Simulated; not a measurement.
GaP: single-point calculation

The run: single-point calculation of GaP (slab, 8 atoms in the cell). Method and program: DFT, PBE, PAW with the program's default frozen-core files, scalar-relativistic, no spin polarisation.

It belongs to a series of runs on one base structure; here: no images along the normal, PAW files.

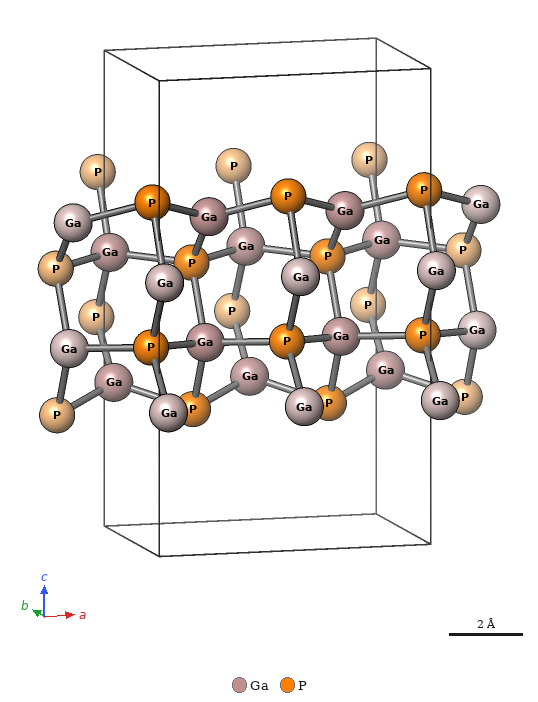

*The structure as given in the input (ball-and-stick view of the 2 × 1 repeat of the cell, with the vacuum cut short, seen slightly off an axis; neighbours outside the cell are drawn fainter).*

Near neighbours in the crystal (not all of them lie inside the picture): Ga has 3 P at 2.35 Å; P has 3 Ga at 2.35 to 2.39 Å; Ga has 4 P at 2.39 to 2.44 Å; P has 4 Ga at 2.35 to 2.44 Å.

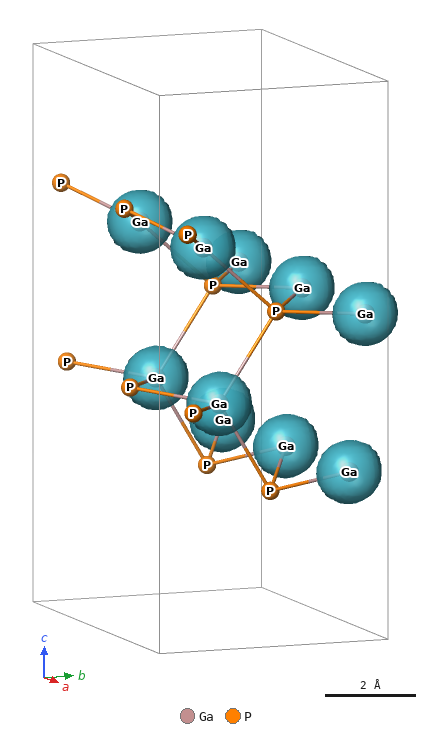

*Isosurface of the valence charge density (pseudo) at 1 e/Å³ (cyan), seen slightly off an axis. Sticks mark near contacts.*

At this value the density breaks into separate islands; it holds about 50 % of the electrons treated as valence (semicore included). It is pinched off along the Ga–P (2.35 Å), Ga–P (2.39 Å) and Ga–P (2.44 Å) contacts. On the grid the lowest density along these lines, outside the cores, is 0.54 e/Å³ (Ga–P, 2.35 Å), 0.49 e/Å³ (Ga–P, 2.39 Å) and 0.46 e/Å³ (Ga–P, 2.44 Å). The fields are those of the smooth PAW valence density.

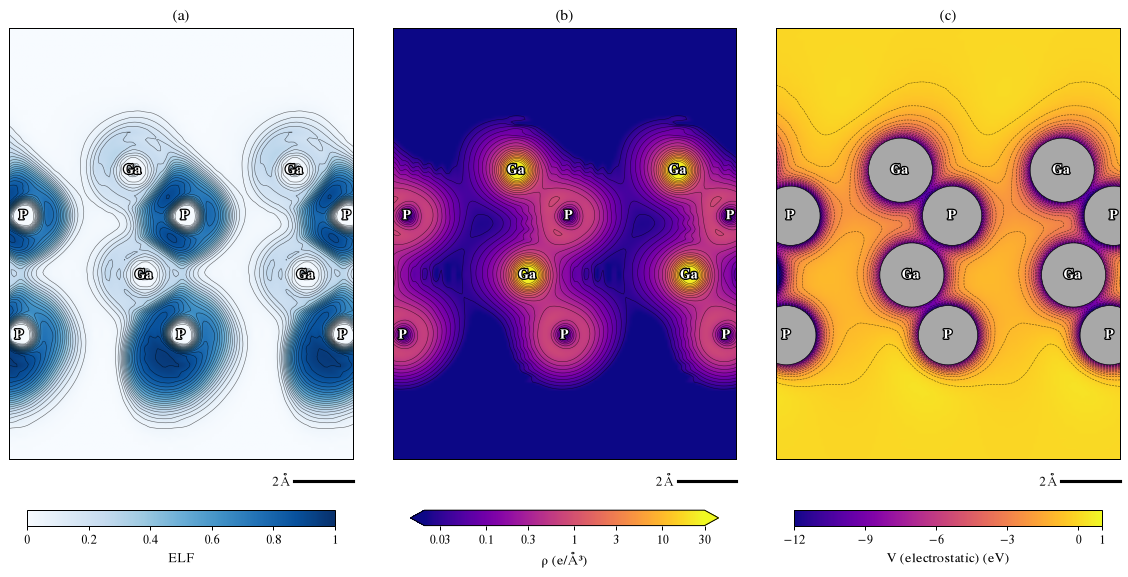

*(a) electron localisation function; (b) valence pseudo-density; (c) electrostatic potential energy of an electron on the (100) plane of the calculation cell, a cut from vacuum to vacuum. Grey discs, where drawn, cover atomic cores.*

Ga–P (2.35 Å): ρ is about 0.56 e/Å³ halfway; the ELF is about 0.75 at the midpoint. Ga–P (2.39 Å): the density is about 0.5 e/Å³ at the midpoint; the ELF is about 0.70 at the midpoint. Ga–P (2.44 Å): ρ at the midpoint is about 0.48 e/Å³; the ELF is about 0.75 at the midpoint. The density dies away to nearly zero in the vacuum.

The input that produced these results follows, with the program's output.

Input
```yaml
crystal:
  lattice:
    - [3.8933171696, 0.0, 0.0]
    - [0.0, 5.5059819439, 0.0]
    - [0.0, 0.0, 21.84]
  atoms:
    - { symbol: Ga, position: [0.0, 0.8291993463, 0.3863474536] }
    - { symbol: P, position: [0.5, 0.622901473, 0.3563066869] }
    - { symbol: Ga, position: [0.5, 0.3994734531, 0.4502382994] }
    - { symbol: P, position: [0.0, 0.1484352846, 0.457424985] }
    - { symbol: Ga, position: [0.0, 0.8994746716, 0.5497614168] }
    - { symbol: P, position: [0.5, 0.6484331079, 0.5425763463] }
    - { symbol: Ga, position: [0.5, 0.3291876643, 0.6136506029] }
    - { symbol: P, position: [0.0, 0.1228949992, 0.643694208] }
  periodic: [true, true, false]
kpoints:
  mp_grid: { grid: [8, 6, 1] }
scf:
  occupations: { method: fermi_dirac, width: 0.02 }
hamiltonian:
  xc: pbe
  pseudopotentials: { kind: paw }
output:
  forces: true
  stress: true
  eigenvalues: true
  write_density: true
  write_potential: true
  elf: true
  volumetric_format: npy
```

Launched with:
```bash
dft run input.yaml --threads 3 --pin off --max-ram 8192MiB --backend cpu --events-out ev --progress --plain --runs-dir out
```

The program's output
```
Warning: crystal.periodic: the lattice vector that does not repeat stood 0.000° off the slab's normal, 21.840 Å along it as the deck builds it. The run solves the slab on a vector along the normal, 36.353 Å long, with every atom where it was (on the deck's vector they left 15.56 Å outside them, and the widest stretch free of ions among them is 1.86 Å). A fractional position that the run reports is one of the run's cell, which starts as this one, and not of the deck's: it goes into a deck with that cell's vectors. The slab on that cell runs as it stands in a deck that lists each atom with its symbol and moment, types crystal.periodic and leaves out crystal.checkpoint, crystal.saddle_side, crystal.structure_sha256, crystal.space_group, crystal.setting, crystal.reduce_to_primitive, crystal.supercell, crystal.defects and each atom's wyckoff. Where those keys changed the vectors of the plane, lay the indices of each lattice_plane and lattice_line anew on these rows. Along the normal they count this vector already. An outside_sphere can name other atoms there (type this run's as sites). In the order of the run's atom list the slab is: crystal.lattice: [[3.8933171696, 0.0, 0.0], [0.0, 5.5059819439, 0.0], [0.0, 0.0, 36.353086921648]]; position: [0.0, 0.8291993463000001, 0.23210761729286147]; position: [0.5000000000000001, 0.622901473, 0.21405989699493808]; position: [0.5000000000000001, 0.3994734531, 0.2704915948428137]; position: [0.0, 0.1484352846, 0.27480917078463923]; position: [0.0, 0.8994746716000002, 0.33028252507937766]; position: [0.5000000000000001, 0.6484331079, 0.32596591944810854]; position: [0.5000000000000001, 0.3291876643, 0.3686655055242401]; position: [0.0, 0.12289499920000001, 0.38671493105990945];
Warning: the atoms were moved onto the symmetric positions of the space group found under crystal.symmetry.tolerance 1.0e-5 (fractional; no operation is sought that the atoms, as they stand in a round, miss by more than twice it, and no atom is moved by as much as it), and the run uses the moved positions. Before a round's move an operation carried an atom to 7.71e-5 Å from where it should land, the largest such distance. Atom 0 (counting from 0) moved farthest, by 3.85e-5 Å; the longest move in fractions of the cell, of whichever atom, is 0.58 of the tolerance, in 1 round. To run the atoms as typed, lower crystal.symmetry.tolerance until the operations that they miss are no longer found, or set crystal.symmetry.detect: false (a key that needs symmetry detection or time reversal refuses this as the deck is read). The cell that the run holds for the slab and the positions used, fractions of it, in the order of the run's atom list, to be typed as slab_cell_height_set says: crystal.lattice: [[3.8933171696, 0.0, 0.0], [0.0, 5.5059819439, 0.0], [0.0, 0.0, 36.353086921648]]; position: [0.0, 0.8291935053000001, 0.2321082010126717]; position: [0.5000000000000001, 0.6228982361000001, 0.21405962809587534]; position: [0.5000000000000001, 0.3994740623500001, 0.27049168001007906]; position: [0.0, 0.14843419624999993, 0.27480877079662636]; position: [0.0, 0.89947406235, 0.330282610246643]; position: [0.5000000000000001, 0.64843419625, 0.32596551946009567]; position: [0.5000000000000001, 0.32919350530000013, 0.36866608924405037]; position: [0.0, 0.1228982361, 0.3867146621608467];
crystal.periodic: the lattice vector that does not repeat stood 0.000° off the slab's normal, 21.840 Å along it as the deck builds it. The run solves the slab on a vector along the normal, 36.353 Å long, with every atom where it was (on the deck's vector they left 15.56 Å outside them, and the widest stretch free of ions among them is 1.86 Å). A fractional position that the run reports is one of the run's cell, which starts as this one, and not of the deck's: it goes into a deck with that cell's vectors. The slab on that cell runs as it stands in a deck that lists each atom with its symbol and moment, types crystal.periodic and leaves out crystal.checkpoint, crystal.saddle_side, crystal.structure_sha256, crystal.space_group, crystal.setting, crystal.reduce_to_primitive, crystal.supercell, crystal.defects and each atom's wyckoff. Where those keys changed the vectors of the plane, lay the indices of each lattice_plane and lattice_line anew on these rows. Along the normal they count this vector already. An outside_sphere can name other atoms there (type this run's as sites). In the order of the run's atom list the slab is: crystal.lattice: [[3.8933171696, 0.0, 0.0], [0.0, 5.5059819439, 0.0], [0.0, 0.0, 36.353086921648]]; position: [0.0, 0.8291993463000001, 0.23210761729286147]; position: [0.5000000000000001, 0.622901473, 0.21405989699493808]; position: [0.5000000000000001, 0.3994734531, 0.2704915948428137]; position: [0.0, 0.1484352846, 0.27480917078463923]; position: [0.0, 0.8994746716000002, 0.33028252507937766]; position: [0.5000000000000001, 0.6484331079, 0.32596591944810854]; position: [0.5000000000000001, 0.3291876643, 0.3686655055242401]; position: [0.0, 0.12289499920000001, 0.38671493105990945];
Engine: dft, x86_64-unknown-linux-gnu
Pseudopotentials: kind: paw
Pseudopotential: Ga, paw, valence charge 13, recommended cutoff 420 eV (normal), Ga.paw
Pseudopotential: P, paw, valence charge 5, recommended cutoff 420 eV (normal), P.paw
Functional definition: PBE
  parameter kappa = 0.804
  parameter beta = 0.06672455060314922
  exchange = pbe_x(kappa = kappa, mu = beta*pi^2/3)
  correlation = pbe_c(beta = beta)
Crystal: 8 atoms, lattice volume = 779.284 Å³
Basis set: ecut = 420 eV, 15291 PW (Γ), exchange–correlation on 54×80×486 points (8 copies of the dense FFT grid, shifted against one another)
Bands: 44, of which v1, the nominal top of the filled ones, is band 36 counted from 1 (35 counted from 0)
Symmetry: 4 space group operations
Space group: Pmn21 (ITA 31), of the structure as read, at distance tolerance 9.2e-5 Å
k-points: 20 of 48 (time reversal used)
Non-local potential: Ga, projectors of the file, l = 0: 2, l = 1: 2, l = 2: 3, l = 3: 1
Non-local potential: P, projectors of the file, l = 0: 2, l = 1: 2, l = 2: 2
PAW form: soft (Blöchl's): semilocal exchange-correlation on the pseudo side does not see the compensation charge
PAW one-centre angular grid: Ga, 590 points (default); XC on 64 Gauss nodes
PAW one-centre angular grid: P, 110 points (default); XC on 64 Gauss nodes
Initial density: superposition of atomic densities (neutral atoms: chi_scale 0, normalization atom), corrected by the library's trained network
Initial wavefunctions: pseudopotential atomic-orbital guess
Functional: x = pbe(κ = 0.804, μ = 0.2195149727645171), c = pbe(β = 0.06672455060314922)
SCF iter   1: F=—  HF=-18156.262177 eV  |F-HF|=—  |Δ(HF+E_count)|=         —  Δρ=1.23e-3  dr2=3.48e-2  ethr=1.77e-3  ⟨swp⟩=12.2  Hψ=5416  notcnv=0  defer=2
preconditioner: auto → Resta (q_TF=auto, 1.834 Å⁻¹)  ε∞=1.7  [insulator: Δε(μ)=1.364 eV  Ē_g=13.385 eV  σ=0.020 eV  W_gap=1.00  n_scr=76 (ndim 8)  ℏωp=11.3 eV  f_vac=0.741  D(μ)=0.00/eV (n_scr^D=0)  ε∞_Penn≈1.7  vacuum switching on, ρ_ref=1.3e-2 e/Å³]
SCF iter   2: F=—  HF=-18156.262786 eV  |F-HF|=—  |Δ(HF+E_count)|=   6.10e-4  Δρ=1.03e-3  dr2=3.35e-2  ethr=4.84e-5  ⟨swp⟩=4.0  Hψ=2058  notcnv=0  defer=61
SCF iter   3: F=—  HF=-18156.257665 eV  |F-HF|=—  |Δ(HF+E_count)|=   5.12e-3  Δρ=4.72e-4  dr2=1.63e-3  ethr=4.66e-5  ⟨swp⟩=3.6  Hψ=1503  notcnv=0  defer=61
SCF iter   4: F=—  HF=-18156.258483 eV  |F-HF|=—  |Δ(HF+E_count)|=   8.18e-4  Δρ=2.28e-4  dr2=3.05e-4  ethr=2.27e-6  ⟨swp⟩=2.7  Hψ=1958  notcnv=0  defer=61
SCF iter   5: F=—  HF=-18156.258307 eV  |F-HF|=—  |Δ(HF+E_count)|=   1.76e-4  Δρ=7.70e-5  dr2=7.68e-5  ethr=4.24e-7  ⟨swp⟩=3.0  Hψ=1890  notcnv=0  defer=61
SCF iter   6: F=—  HF=-18156.258394 eV  |F-HF|=—  |Δ(HF+E_count)|=   8.69e-5  Δρ=1.71e-5  dr2=2.61e-6  ethr=1.07e-7  ⟨swp⟩=2.5  Hψ=1627  notcnv=0  defer=61
SCF iter   7: F=—  HF=-18156.258396 eV  |F-HF|=—  |Δ(HF+E_count)|=   2.30e-6  Δρ=5.20e-6  dr2=2.23e-7  ethr=3.62e-9  ⟨swp⟩=3.2  Hψ=1816  notcnv=0  defer=61
SCF iter   8: F=-18156.258397 eV  HF=-18156.258397 eV  |F-HF|=2.36e-8  |Δ(HF+E_count)|=   3.13e-7  Δρ=1.42e-6  dr2=1.25e-8  ethr=1.39e-10  ⟨swp⟩=22.4  Hψ=9364  notcnv=0
SCF 1 converged in 8 iterations: F = -18156.258397 eV  dr2 = 1.25e-8
  greatest PAW one-centre occupation: 0.995 electrons in one spin orbital (limit 2), on the Ga atom at site 6 (counted from 0), in its partial waves of l = 2
WARN: The output density's exchange-correlation potential varies sharply where the density is thin. Do not read a vacuum level from v_tot or v_xc, or from such a field of the output density. On a cell that repeats whose density bears no net charge and no dipole along the vacuum's axis use v_es (v_loc + v_h of the components); under efield.dipole_correction with no amplitude use v_es + v_field, which holds any external_charges[].barrier, or the levels of the report's work_function block, which leave it out; under a non-zero efield.amplitude the vacuum is tilted and has no level; on a cell that repeats and bears such a dipole with no correction it is tilted too, and efield.dipole_correction with no amplitude gives each side of its ramp a level where efield: is served; in a cell that repeats whose density bears a net charge (total_charge, or a fill off its count) it is curved and has none; of a slab under crystal.periodic whose density bears no net charge use v_es, which has a level on each side, short of where the two are joined; of another it falls or rises all the way out and has none; of a slab beside external_charges read slab_vacuum_level instead, which it has where they leave it neutral. The grid or the basis barely resolves most such structure, and the values can differ between equally converged runs; as a rule a tighter scf.convergence.dr2_threshold does not remove it. Where the density itself ripples (under the LDA too) a higher basis.ecutwfc lessens it. The files hold the spikes' plane waves up to the density's cutoff. Files: v_tot_of_output_density and the like, and their columns of v_z.tsv (output.write_potential); v_xc_of_output_density and the like, and their columns of v_comp_z.tsv (output.write_potential_components). Measured: with its Gaussian average of σ = 0.25 Å subtracted twice, the exchange-correlation potential is over 0.1 eV at 126 of the grid points where the equally averaged density (valence and model cores) is under 1e-3 e/Å³, and 0.249 eV at the most among them, at an averaged density of 9.5e-4 e/Å³. The input density's (outcome.potential() and, of a run that writes arrays, v_tot and v_xc) is over 0.1 eV, so measured, at 128 points of its own thin density, 0.247 eV at the most. See output.write_potential in the manual, Limitations
SCF converged after 8 iterations
Free energy (F): -18156.258397 eV
Harris-Foulkes:  -18156.258397 eV  (|F-HF|=2.36e-8)
Internal energy: -18156.258397 eV  (E = F + TS)
E sigma→0 (E₀):  -18156.258397 eV
Fermi energy:    -4.708290 eV
--- Per-component energies (eV) ---
  E_band       = -1112.303485
  E_kinetic    = 735.690411
  E_local      = -155419.362397  (includes V_loc(G=0)·N_el)
  E_nonlocal   = 1833.551549
  E_hartree    = 76939.884793
  E_xc         = -518.318910
  E_vxc        = -469.301201  (∫ρ·V_xc dr)
  E_paw        = -10231.352682  (= ΣΔE_a)
  E_vpaw       = -1672.654975  (= ΣTr[D̂ρ^β])
  E_aug_tail   = -0.000426  (compensation charges beyond the density's cutoff)
  E_ewald      = 68503.649265
  E_smearing   = -0.000000  (= −TS)
  E_closure    = -0.000000  (closes the sum)
  Σ components = -18156.258397   (vs F -18156.258397, Δ=0.00e0)
--- Forces (eV/Å), atoms counted from 1 ---
  atom   1  Ga    -0.00000000     0.00219314     0.00064492
  atom   2  P      0.00000000    -0.00013223     0.00280124
  atom   3  Ga    -0.00000000    -0.00159109    -0.00207682
  atom   4  P     -0.00000000    -0.00050711    -0.00086527
  atom   5  Ga    -0.00000000    -0.00159109     0.00207682
  atom   6  P     -0.00000000    -0.00050711     0.00086527
  atom   7  Ga    -0.00000000     0.00219314    -0.00064492
  atom   8  P      0.00000000    -0.00013223    -0.00280124
  max |Σ_I F_I| component: 7.45e-5 eV/Å
--- 2D stress c σ (N/m, compression-positive) ---
       -1.680822      -0.000000       0.000000
       -0.000000      -0.490164      -0.000000
        0.000000       0.000000       0.000000
  P = ½ c Tr σ = -1.0855 N/m
--- Band table (eV; the first three rows and the last of 20) ---
  k-point 0: bands = ["-20.0149", "-20.0114", "-19.9217", "-19.9169", "-19.8758", "-19.8736", "-19.8714", "-19.8536", "-19.8136", "-19.8130", "-19.7945", "-19.7643", "-19.7375", "-19.7371", "-19.7190", "-19.7157", "-19.6861", "-19.6756", "-19.6675", "-19.6662", "-17.1692", "-16.0776", "-15.0084", "-14.6538", "-11.5949", "-10.3870", "-9.3646", "-8.4144", "-7.6606", "-7.6190", "-7.5944", "-6.8156", "-6.0132", "-5.9049", "-5.8680", "-5.3860", "-3.5231", "-3.4925", "-3.1188", "-2.8843", "-2.0521", "-1.5943 (-1.5943°)", "-1.0534", "-0.9148"]
  k-point 1: bands = ["-20.0165", "-20.0134", "-19.9220", "-19.9177", "-19.8753", "-19.8736", "-19.8665", "-19.8512", "-19.8130", "-19.8122", "-19.7937", "-19.7688", "-19.7385", "-19.7372", "-19.7218", "-19.7179", "-19.6840", "-19.6744", "-19.6679", "-19.6661", "-17.0597", "-16.0061", "-15.0690", "-14.9582", "-11.3209", "-10.5973", "-9.4690", "-8.0483", "-7.7779", "-7.5224", "-7.4887", "-6.7524", "-6.0313", "-5.9270", "-5.8296", "-5.6110", "-3.5360", "-3.2395", "-3.0612", "-2.9797", "-2.2627", "-1.7607 (-1.7607°)", "-1.1674", "-0.8652"]
  k-point 2: bands = ["-20.0192", "-20.0173", "-19.9222", "-19.9197", "-19.8743", "-19.8734", "-19.8555", "-19.8466", "-19.8114", "-19.8106", "-19.7921", "-19.7791", "-19.7391", "-19.7357", "-19.7288", "-19.7236", "-19.6790", "-19.6715", "-19.6697", "-19.6665", "-16.7391", "-15.8186", "-15.5764", "-15.2506", "-10.9236", "-10.8384", "-9.5125", "-8.4191", "-7.1820", "-7.1512", "-7.1200", "-6.5812", "-6.1521", "-6.1263", "-6.0937", "-5.7496", "-3.5800", "-3.3953", "-3.2172", "-2.7035", "-2.1194", "-1.5068", "-1.2057", "-1.1165"]
  k-point 19: bands = ["-19.9889", "-19.9889", "-19.9107", "-19.9107", "-19.9076", "-19.9076", "-19.8616", "-19.8616", "-19.8394", "-19.8394", "-19.7592", "-19.7592", "-19.7261", "-19.7261", "-19.7198", "-19.7198", "-19.6827", "-19.6827", "-19.6641", "-19.6641", "-15.2495", "-15.2495", "-14.4605", "-14.4605", "-11.7353", "-11.7353", "-11.2602", "-11.2602", "-8.2909", "-8.2909", "-7.8857", "-7.8857", "-6.6968", "-6.6968", "-6.1824", "-6.1824", "-3.5203", "-3.5203", "-1.9962", "-1.9962", "-1.3918", "-1.3918", "-0.6052", "-0.6052"]
  ° read free of the cell's end (the report's vacuum.weakly_bound_levels)
```

Summary

- outcome: converged
- electrons treated: 72
- free energy: −18156.2584 eV
- Fermi energy: −4.708 eV
- gap on the k-point mesh: 1.38 eV
- largest force (length of the vector): 0.003 eV/Å
- hardware: 3 threads of AMD EPYC (Zen 5), 128 GiB of memory available, shared host
- wall time: 11 s (CPU time 32 s)
- peak memory: 1.2 GiB

Remarks

Warnings of the run: the structure was made exactly symmetric; the exchange-correlation potential is rough where the density is thin.
